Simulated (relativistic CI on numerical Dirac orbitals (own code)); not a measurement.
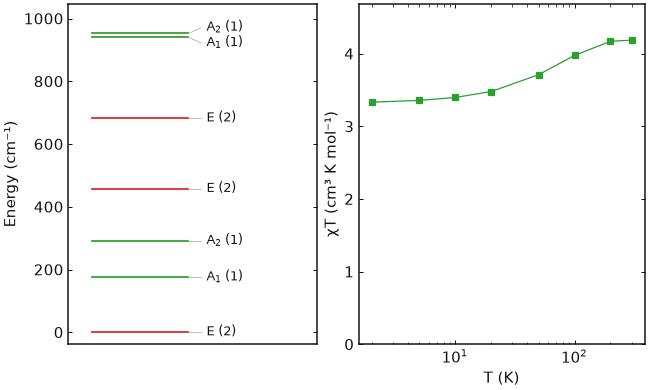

Ni⁴⁺ (3d⁶) in a field of D3d symmetry with 10Dq = 13,700, Dσ = −550, Dτ = 50 cm⁻¹. Labels give the double-group representation and, in brackets, the degeneracy; the lowest 7 of 141 levels are drawn. Computed by Dirac CI, KLI exchange-only orbitals, Breit term, model QED, valence Slater integrals scaled by 0.75. One open-shell configuration in a parametric field without covalency; powder susceptibility by Van Vleck's formula.

Describe the ground state and the magnetism.

Answer. The free ion's lowest level is ⁵D₄. The ground level is E, a doublet, with total spin S = 2.00 (from expectation values). The next level lies at 175 cm⁻¹ (A₁). The field lowers the ground state by 5,760 cm⁻¹ against the free ion. χT is 3.33 cm³ K mol⁻¹ at 2 K, 3.71 at 50 K and 4.19 at 300 K, an effective moment of 5.79 μB at room temperature.
